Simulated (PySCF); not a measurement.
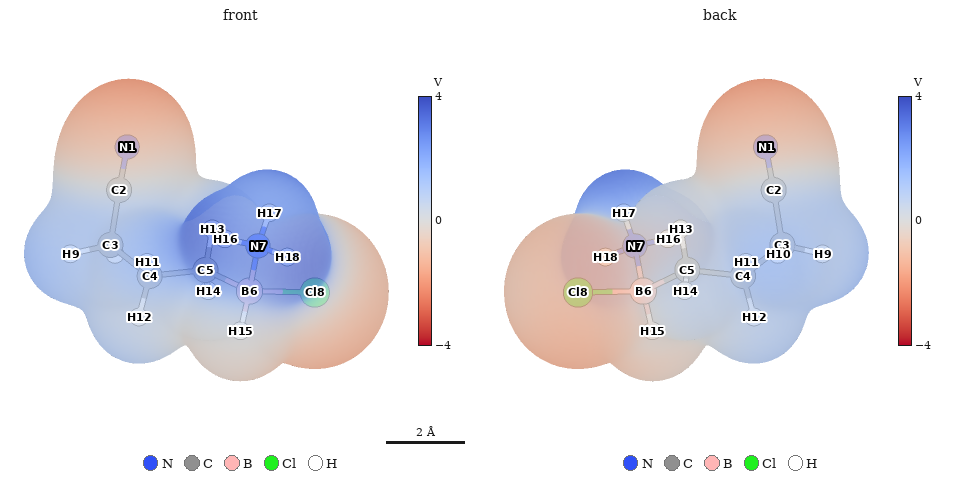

C4H10BClN2. The electrostatic potential painted on the density surface at 0.002 e/bohr³, seen from the front and from behind; the colour scale runs from red (negative) to blue (positive).

Geometry: GFN2-xTB.

Theory: wB97X-D/def2-SVPD, SCF density, gas phase (PySCF).

```yaml
atoms:
  - { symbol: N, position_ang: [-2.0393, 2.5156, -0.9190] }
  - { symbol: C, position_ang: [-2.1901, 1.4111, -0.6616] }
  - { symbol: C, position_ang: [-2.3163, 0.0260, -0.2953] }
  - { symbol: C, position_ang: [-0.9644, -0.4923, 0.2220] }
  - { symbol: C, position_ang: [0.0820, -0.5670, -0.8938] }
  - { symbol: B, position_ang: [1.5930, -0.7912, -0.3519] }
  - { symbol: N, position_ang: [2.1446, 0.6632, 0.1632] }
  - { symbol: Cl, position_ang: [2.7702, -1.1393, -1.7379] }
  - { symbol: H, position_ang: [-3.0878, -0.0575, 0.4759] }
  - { symbol: H, position_ang: [-2.6337, -0.5471, -1.1701] }
  - { symbol: H, position_ang: [-0.6252, 0.1711, 1.0233] }
  - { symbol: H, position_ang: [-1.1047, -1.4829, 0.6565] }
  - { symbol: H, position_ang: [0.0240, 0.3499, -1.4889] }
  - { symbol: H, position_ang: [-0.2018, -1.3770, -1.5685] }
  - { symbol: H, position_ang: [1.7315, -1.5709, 0.5286] }
  - { symbol: H, position_ang: [1.5885, 1.0347, 0.9290] }
  - { symbol: H, position_ang: [2.1038, 1.2976, -0.6328] }
  - { symbol: H, position_ang: [3.1169, 0.5622, 0.4448] }
```

**Describe the electrostatic potential map.**

The most negative region (about −1.8 V) lies over N1, the most positive (about +3.1 V) over H16. N1 is a likely acceptor of a hydrogen bond.

Timing: the TDDFT wB97X-D/def2-SVPD run behind this (18 atoms in its input) needed 98 s (wall time) on one thread of Arm Neoverse V1, with a peak memory of 1.1 GiB. The host was shared with other jobs.
